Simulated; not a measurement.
## Electronic structure of AlH$_{2}$N···HF in real space

```yaml
atoms:
  - { symbol: Al, position_ang: [-0.3042, 1.0537, -0.4393] }
  - { symbol: F, position_ang: [-0.4998, -2.0161, -0.4206] }
  - { symbol: N, position_ang: [0.6994, 0.5036, 0.7854] }
  - { symbol: H, position_ang: [0.0689, -1.6388, 0.2013] }
  - { symbol: H, position_ang: [-1.2950, 1.2753, -1.6422] }
  - { symbol: H, position_ang: [1.3306, 0.8223, 1.5155] }
```

Not at a stationary point (largest force 1.6 eV/Å).

Method: RKS PBE/def2-SVPD.

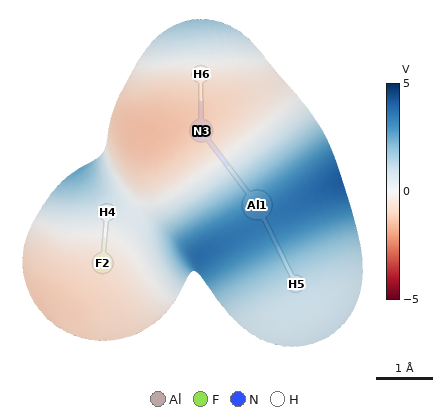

Figure 1. The molecular electrostatic potential painted on the density surface at 0.004 e/bohr³, seen at a tilt; the colour scale runs from red (negative) to blue (positive).

> Which sites attract a positive test charge, and which a negative one?

A positive charge is drawn to the negative regions and a negative charge to the positive ones. The most negative region (about −1.5 V, or −35 kcal/mol for a unit charge) lies over N3, the most positive (about +4.0 V, or +92 kcal/mol for a unit charge) over Al1. N3 is a likely acceptor of a hydrogen bond.

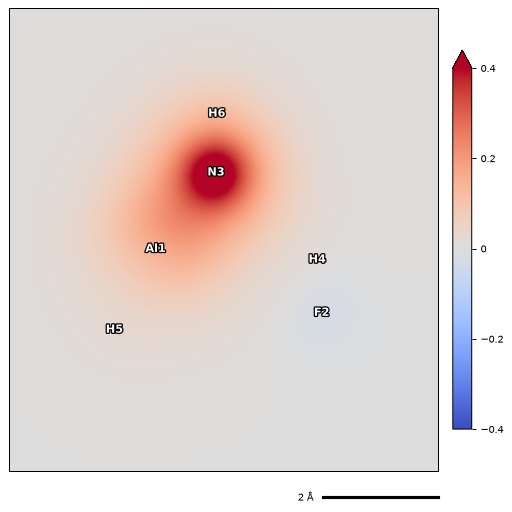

Figure 2. One frontier orbital on a plane 0.8 Å above the molecular plane (values in Å⁻³ᐟ²; the overall sign is arbitrary).

> Which orbital is it: HOMO or LUMO?

The HOMO, at −5.67 eV. Its weight (Hirshfeld) is mainly on N3 (about 70 %) and Al1 (about 25 %); it changes sign across the molecular plane (π type); π-bonding across Al1–N3.

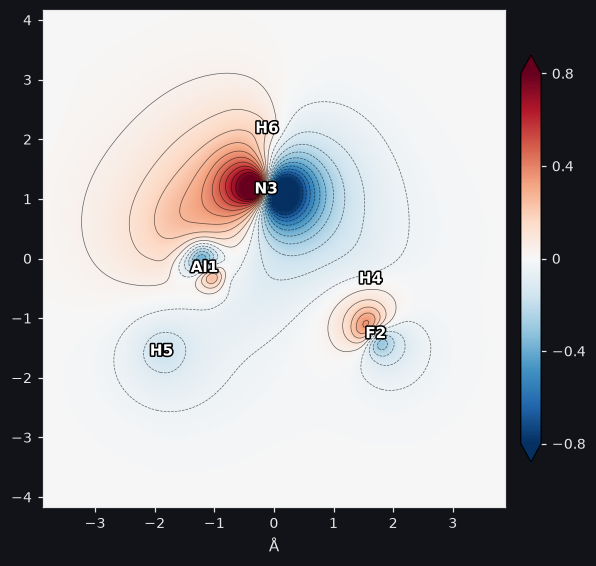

Figure 3. The HOMO−1 on the molecular plane (values in Å⁻³ᐟ²; the overall sign is arbitrary).

> What is the character of this orbital?

It lies mainly on N3 (about 65 %) and Al1 (about 20 %); it is symmetric in the molecular plane (an in-plane orbital: σ, lone-pair or in-plane π type). Its energy is −6.04 eV.

Run time: the PBE/def2-SVPD relaxation behind this (6 atoms in its input) needed 7.8 s on 2 threads of AMD EPYC 7B13 (Zen 3), with a peak memory of 0.16 GiB. Command: `dft run input.yaml --threads 2 --pin off --max-ram 3072MiB --backend cpu --events-out ev --progress --plain --runs-dir out`. The host was shared with other jobs. The program was a development build.
